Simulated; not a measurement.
# Charge states of O_i in SiO₂

An O interstitial, placed in a void with 5 neighbours (O_i) in SiO₂ (P4₂/mnm), in a supercell of 96 atoms. The energies are r²SCAN results of an electronic-structure code. Formation energies are given with chemical potentials of the pure elements. For O this is the O-rich limit, where the defect costs the least; under Si-rich conditions every energy is 4.31 eV higher. Each straight piece belongs to one charge state, whose charge is the slope; dots mark the transition levels.

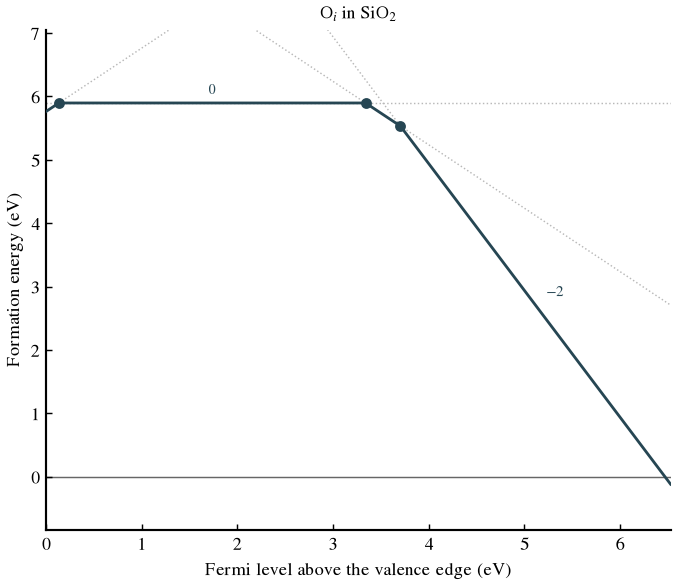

As the Fermi level rises through the gap, the lowest state goes +1 → 0 → −1 → −2. The transition levels are ε(+1/0) = 0.13 eV, ε(0/−1) = 3.34 eV and ε(−1/−2) = 3.70 eV above the valence edge. ε(+1/0) lies so close to a band edge that a cell of 96 atoms can't tell it from a shallow level. The formation energy is negative above about 6.5 eV; the crystal would take up the defect until the Fermi level leaves that range.

| charge state | formation energy at the valence edge (eV) | at the conduction edge (eV) |
| --- | --- | --- |
| +1 | 5.76 | 12.29 |
| 0 | 5.90 | 5.90 |
| −1 | 9.24 | 2.71 |
| −2 | 12.94 | −0.12 |

Charge states from +1 to −2 were run. Only this site was run; in some charge states another one may be lower. The corrections for finite cell size reach 0.42 eV. The gap is 6.53 eV in r²SCAN, as a rule still less than the measured one.

Unless a measurement is named, the values are calculated.

Measured cost of this study's runs, whether or not they are used above, all on 4 threads of Arm Neoverse V2, shared host:

| run | level | formula | atoms | charge | k-mesh | cutoff | runs | wall time |
| --- | --- | --- | --- | --- | --- | --- | --- | --- |
| relaxation of atoms | r2SCAN | Si32O65 | 97 | -2 to 0 | 1×1×1 | 500 eV | 2 | 2.9 to 4.1 min each |
| relaxation of atoms | r2SCAN, spin-polarised | Si32O65 | 97 | -2 to +1 | 1×1×1 | 500 eV | 4 | 7.6 to 11 min each |
| relaxation of atoms | r2SCAN | SiO2 | 48 | 0 | 1×1×2 | 500 eV | 1 | 17 s |
| SCF and bands | r2SCAN | SiO2 | 6 | 0 | 7×7×10 | 500 eV | 2 | 3.1 to 3.2 s each |
| SCF, from a saved state | r2SCAN | Si32O65 | 97 | -2 to 0 | 2×2×2 | 500 eV | 6 | 2 to 2.5 min each |
| SCF and fields at the nuclei, from a saved state | r2SCAN, spin-polarised | Si32O65 | 97 | -2 to +1 | 2×2×2 | 500 eV | 4 | 5.3 to 5.8 min each |
| SCF | r2SCAN | SiO2 | 48 | 0 | 2×2×4 | 500 eV | 1 | 31 s |
| place-levels (post-processing) | r2SCAN | Si32O65 | 97 | 0 | – | – | 1 | 0.69 s |

Each time is that of one step. Some steps read the files of earlier runs, which need not all be listed here.
